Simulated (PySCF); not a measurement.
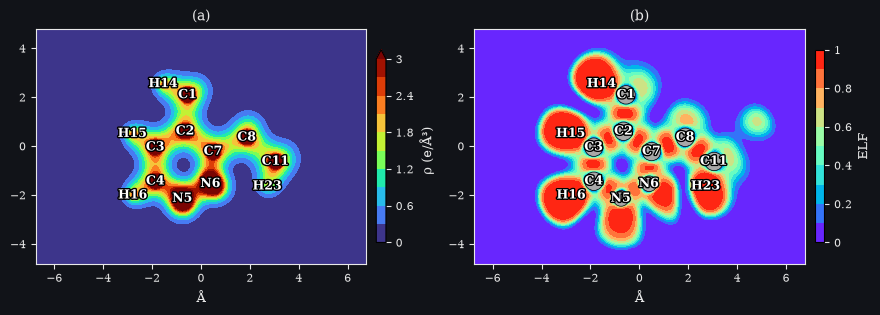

The picture shows: C₉H₁₂N₂. (a) total electron density; (b) electron localisation function on the plane of atoms C2, C3 and H15. Grey discs cover the atomic cores in the ELF map.

Geometry: GFN2-xTB.

Theory: PBE0/pcSseg-1, SCF density, gas phase, non-relativistic in PySCF 2.14.0.

```xyz
23

C    -1.6137   -1.7264    0.0740
C    -1.5807   -0.2352    0.0105
C    -2.7188    0.5291    0.1872
C    -2.5892    1.9147    0.1248
N    -1.4349    2.5085   -0.0953
N    -0.3614    1.7989   -0.2701
C    -0.3868    0.4785   -0.2289
C     0.9165   -0.2312   -0.4093
C     1.5773   -0.7424    0.8941
C     2.8944   -0.0791    0.4703
C     2.1584    0.6378   -0.6707
H    -0.9336   -2.0872    0.8436
H    -1.2960   -2.1544   -0.8766
H    -2.6186   -2.0779    0.2970
H    -3.6789    0.0686    0.3731
H    -3.4359    2.5724    0.2606
H     0.8005   -1.0307   -1.1445
H     1.1420   -0.2903    1.7835
H     1.6079   -1.8231    1.0213
H     3.6339   -0.7961    0.1188
H     3.3552    0.5669    1.2138
H     2.5993    0.5399   -1.6599
H     1.9582    1.6856   -0.4658
```

Question: What does the map show?

Answer: The plane passes through C, N and H nuclei. N–N (1.30 Å): ρ at the midpoint is about 2.8 e/Å³; the ELF peaks at about 0.90 between the atoms; a covalent bond. C–N (1.32 Å): the density is about 2.6 e/Å³ at the midpoint; the ELF peaks at about 0.90 between the atoms: a covalent bond. C–C (1.38 Å): the density is about 2.1 e/Å³ at the midpoint; the ELF peaks at about 0.95 between the atoms, as expected for localised, covalent bonding. C–H (1.08 Å): the density is about 2.1 e/Å³ at the midpoint; the ELF climbs to about 1 towards the hydrogen, as it does in any bond to H: a covalent bond by its length. C–C (1.49 Å): ρ is about 1.7 e/Å³ halfway; the ELF peaks at about 0.95 between the atoms, as expected for localised, covalent bonding. The ELF also peaks beside N5 and N6, away from the bonds: lone-pair regions.

Time and hardware: the PBE0/pcSseg-1 NMR shielding run behind this (23 atoms in its input) needed 67 s of wall time on one thread of Arm Neoverse V2, with a peak memory of 1.1 GiB. The host was shared, so the time is rough.
